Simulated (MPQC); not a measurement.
# SiH3I (SiIH3) at 5 levels

We compute a comparison of 5 runs (HF/STO-3G, HF/3-21G, B3LYP/STO-3G, U-mPWPW91(MPQC)/STO-3G, MP2/STO-3G) of SiH3I (SiIH3). 

The results are computed with MPQC 2.3.1.

3 further runs of the same task are left out: 3 set aside as unsound or not needed.

### 1 The structure to begin with

The species is SiH3I (5 atoms), meant as a singlet with charge 0. As SMILES, `[H][Si]([H])([H])I`. Geometry: relaxed at GFN2-xTB.

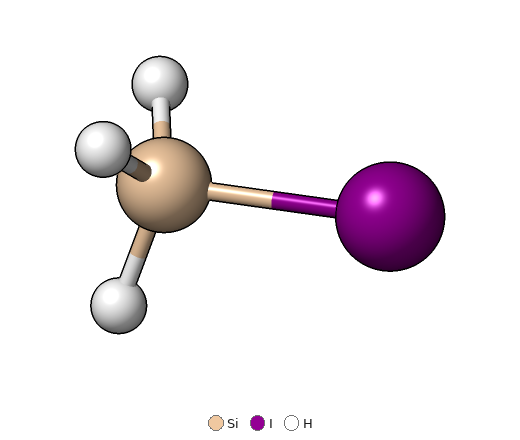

Viewed from a chosen angle; silicon light orange, iodine purple, hydrogen white.

### 2 Energy and forces at HF/STO-3G (run 1)

run.in

```
% emacs should use -*- KeyVal -*- mode
molecule<Molecule>: (
  symmetry = c1
  unit = angstrom
  { atoms geometry } = {
    Si [ -0.001090       0.002730      -0.252320 ]
    I  [ 0.012840      -0.021320       2.209560 ]
    H  [ 1.392630       0.011160      -0.661470 ]
    H  [ -0.706300       1.212930      -0.637070 ]
    H  [ -0.698070      -1.205500      -0.658700 ]
  }
)
basis<GaussianBasisSet>: (
  name = "STO-3G"
  molecule = $:molecule
  basisdir = "."
  puream = yes
)
mpqc: (
  checkpoint = no
  savestate = no
  restart = no
  do_energy = yes
  do_gradient = yes
  optimize = no
  mole<CLHF>: (
    molecule = $:molecule
    basis = $:basis
    total_charge = 0
    memory = 1000000000
    print_evals = yes
    maxiter = 120
    value_accuracy = 1e-08
  )
)
```

The basis set STO-3G is read from a file made from the Basis Set Exchange's data (not shown).

Command:

```
mpqc run.in > run.out
```

The log of the run:

```text
MPQC: Massively Parallel Quantum Chemistry
[...]
  CLSCF::init: total charge = 0
[...]
  nbasis = 39
[...]
  iter     1 energy = -7137.7798930402 delta = 5.34062e-01
[...]
  LUMO is    36   A =   0.299104
  total scf energy = -7138.0790232750
[...]
Value of the MolecularEnergy: -7138.0790232750
  Gradient of the MolecularEnergy:
      1    0.0001440571
      2    0.0002840363
      3   -0.0084633620
      4   -0.0000207998
      5   -0.0000976772
      6    0.0050907033
      7    0.0176579727
      8    0.0000420820
      9    0.0009795062
     10   -0.0089074349
     11    0.0152301307
     12    0.0013108619
[...]
      symmetry = c1
[...]
```

Run time: 0.82 s. Hardware: 1 thread of Arm Neoverse V2, shared host.

### 3 Energy and gradient at HF/3-21G (run 2)

job.in

```
% H3ISi
molecule<Molecule>: (
   symmetry = c1
   unit = angstrom
   { atoms geometry } = {
      Si [ -0.001090     0.002730    -0.252320 ]
      I  [ 0.012840    -0.021320     2.209560 ]
      H  [ 1.392630     0.011160    -0.661470 ]
      H  [ -0.706300     1.212930    -0.637070 ]
      H  [ -0.698070    -1.205500    -0.658700 ]
   }
)
basis<GaussianBasisSet>: (
   name = "3-21G"
   molecule = $:molecule
   basisdir = "."
   puream = yes
)
mpqc: (
   checkpoint = no
   savestate = no
   restart = no
   do_energy = yes
   do_gradient = yes
   optimize = no
   mole<CLHF>: (
      molecule = $:molecule
      basis = $:basis
      total_charge = 0
      memory = 1000000000
      print_evals = yes
      maxiter = 120
      value_accuracy = 1e-08
   )
)
```

The basis set 3-21G is read from a file made from the Basis Set Exchange's data (not shown).

Command:

```
mpqc job.in > job.out
```

The log of the run:

```text
MPQC: Massively Parallel Quantum Chemistry
[...]
  CLSCF::init: total charge = 0
[...]
  nbasis = 50
[...]
  iter     1 energy = -7174.8358778414 delta = 4.03251e-01
[...]
  LUMO is    36   A =   0.086216
  total scf energy = -7176.4476240057
[...]
Value of the MolecularEnergy: -7176.4476240057
  Gradient of the MolecularEnergy:
      1    0.0001920827
      2    0.0000173697
      3    0.0125151268
      4   -0.0002216893
      5    0.0002753200
      6   -0.0321311488
      7   -0.0081270557
      8   -0.0000922257
      9    0.0065655834
     10    0.0041316109
     11   -0.0071312728
     12    0.0064432643
[...]
      symmetry = c1
[...]
```

It took 2 s on 1 thread of Arm Neoverse V2, shared host.

Runs 3 to 4 aren't shown in full; the table further down has their settings and results.

### 4 A single-point energy at MP2/STO-3G (run 5)

mol.in

```
% emacs should use -*- KeyVal -*- mode
molecule<Molecule>: (
   symmetry = auto
   unit = angstrom
   { atoms geometry } = {
      Si [ -0.001090 0.002730 -0.252320 ]
      I  [ 0.012840 -0.021320 2.209560 ]
      H  [ 1.392630 0.011160 -0.661470 ]
      H  [ -0.706300 1.212930 -0.637070 ]
      H  [ -0.698070 -1.205500 -0.658700 ]
   }
)
basis<GaussianBasisSet>: (
   name = "STO-3G"
   molecule = $:molecule
   basisdir = "."
   puream = yes
)
mpqc: (
   checkpoint = no
   savestate = no
   restart = no
   do_energy = yes
   do_gradient = no
   optimize = no
   mole<MBPT2>: (
      molecule = $:molecule
      basis = $:basis
      memory = 1000000000
      method = mp
      nfzc = 0
      reference<CLHF>: (
         molecule = $:molecule
         basis = $:basis
         total_charge = 0
         memory = 1000000000
         print_evals = yes
         maxiter = 100
      )
   )
)
```

The basis set STO-3G is read from a file made from the Basis Set Exchange's data (not shown).

Command:

```
mpqc mol.in > mol.out
```

The log of the run:

```text
MPQC: Massively Parallel Quantum Chemistry
[...]
  CLSCF::init: total charge = 0
[...]
  nbasis = 39
[...]
  iter     1 energy = -7137.7798930402 delta = 5.34062e-01
[...]
  LUMO is    36   A =   0.299104
  total scf energy = -7138.0790232750
[...]
  MP2 correlation energy [au]:         -0.048009871690
  MP2 energy [au]:                   -7138.127033146658
Value of the MolecularEnergy: -7138.1270331467
[...]
        symmetry = c1
[...]
```

Run time: 0.99 s. Hardware: 1 thread of Arm Neoverse V2, shared host.

### 5 Overview of the runs

| run | level | integration grid | symmetry | energy (Eh) | HOMO energy (eV) | LUMO energy (eV) | HOMO–LUMO gap (eV) | wall time |
| --- | --- | --- | --- | --- | --- | --- | --- | --- |
| 1 | HF/STO-3G | – | c1 | -7138.079023 | -7.24 | 8.14 | 15.38 | 0.82 s |
| 2 | HF/3-21G | – | c1 | -7176.447624 | -9.98 | 2.35 | 12.32 | 2 s |
| 3 | B3LYP/STO-3G | xfine | c1 | -7140.813470 | -4.51 | 3.47 | 7.98 | 8.4 s |
| 4 | U-mPWPW91(MPQC)/STO-3G | coarse | auto | -7141.809273 | – | – | – | 6.6 s |
| 5 | MP2/STO-3G | – | auto | -7138.127033 | -7.24 | 8.14 | 15.38 | 0.99 s |

### 6 Summary of results

| quantity | value |
| --- | --- |
| run 5: total energy | -7138.12703 Eh |
| run 5: HOMO energy (Hartree–Fock orbitals) | -7.24 eV |
| run 5: LUMO energy (Hartree–Fock orbitals) | 8.14 eV |
| run 5: HOMO–LUMO gap (Hartree–Fock orbitals) | 15.38 eV |
| run 5: correlation energy | -48.0 mEh |

Over runs 1, 2, 3 the HOMO–LUMO gap runs from 7.98 eV (B3LYP/STO-3G) to 15.38 eV (HF/STO-3G). Exact exchange widens orbital gaps. Totals of different functionals can't be ranked against each other. In runs 1, 3, 4, 5 the basis is minimal, so the values are rough. In runs 1, 2, 3, 4, 5 relativity is left out where basis or elements ask for it. All runs together took 19 s, the longest 8.4 s.
